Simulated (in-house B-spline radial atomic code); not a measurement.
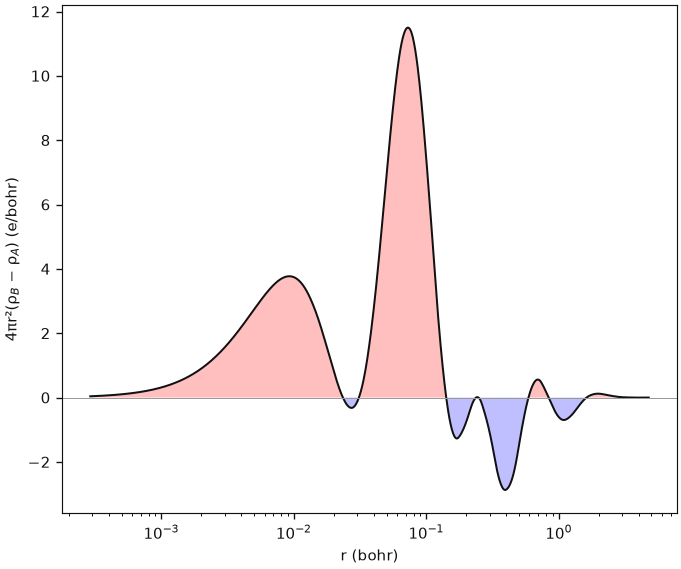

The thulium ion Tm⁵⁺ was computed in two configurations: [Ar] 3d10 4s2 4p5 4d10 4f12 5s1 5p6 (4p1/2: 2, 4p3/2: 3, 4f5/2: 5.1429, 4f7/2: 6.8571); [He] 2s1 2p6 3s2 3p6 3d10 4s2 4p5 4d10 4f12 5s2 5p6 (4p1/2: 1, 4p3/2: 4, 4f5/2: 5.1429, 4f7/2: 6.8571). Level of theory: Dirac-Hartree-Fock, average of configuration, Fermi nucleus, basis-set limit. Computed with an in-house B-spline radial code.

The plot shows the radial density of run B less that of run A; on the logarithmic r axis, areas aren't charges.

Assign A and B and describe the change of the density.

Answer. A is [He] 2s1 2p6 3s2 3p6 3d10 4s2 4p5 4d10 4f12 5s2 5p6 (4p1/2: 1, 4p3/2: 4, 4f5/2: 5.1429, 4f7/2: 6.8571); B is [Ar] 3d10 4s2 4p5 4d10 4f12 5s1 5p6 (4p1/2: 2, 4p3/2: 3, 4f5/2: 5.1429, 4f7/2: 6.8571). B holds 0.92 electrons more than A where the difference is positive (most at r = 0.072 bohr) and 0.92 electrons fewer where it is negative (most at r = 0.39 bohr), with no net change. The energy of B less that of A is −10.16 keV.

Cost: two timed runs behind this took 1.7 s of wall time each, on one thread (processor not recorded).
